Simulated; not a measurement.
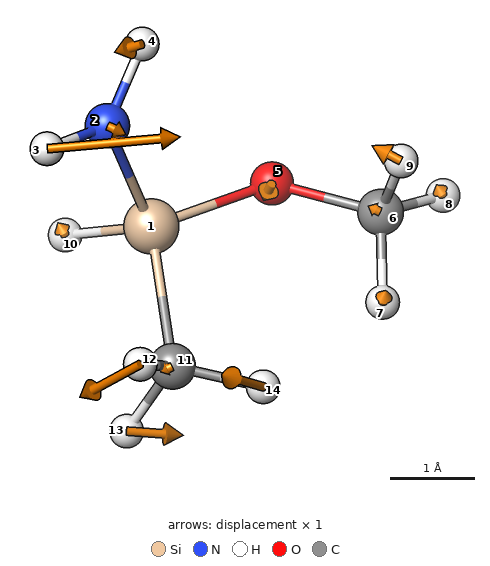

This is a relaxation of C$_{2}$H$_{9}$NOSi. The starting structure is drawn; orange arrows show the displacements, at their true length. The two geometries are superimposed by the best rigid fit.

The picture is a ball-and-stick view, seen at a tilt.

The run prepares the start of a later molecular dynamics calculation, from a guessed geometry.

These are results of RKS CAM-B3LYP/STO-3G, not measurements. Set-up: no spin polarisation; force threshold 0.02 eV/Å; at most 40 steps.

Describe the change and its energy.

Answer. After 23 accepted moves (25 points after the start) the energy has fallen by 72.5 kJ/mol. Largest force component: 2.5 eV/Å at the start, 0.017 eV/Å at the end. The line search rejected the trial steps at points 9, 14 of the run, counted from 0. The atom that moves furthest after the best rigid fit is H3 (1.62 Å). By element the largest moves are H 1.62 Å, O 0.36 Å, N 0.26 Å, C 0.18 Å, Si 0.06 Å. Among the contacts that change: Si1–N2 1.820 → 1.732 Å, Si1–O5 1.680 → 1.711 Å, O5–C6 1.420 → 1.450 Å, N2–H3 1.060 → 1.035 Å. Bond angles that change, for instance: Si1–O5–C6 125.0° → 112.5°, H3–N2–H4 120.0° → 108.2°, O5–Si1–H10 109.5° → 102.9°. Among other motions, groups turn about Si1–C11 by about 60°, Si1–O5 by about 30°. The run took 34 s on 1 thread of AMD EPYC 9R45 96-Core Processor (Zen 5), on a shared host, peak memory 0.17 GiB.

Limits of the set-up: STO-3G is a minimal basis, so the numbers are rough.
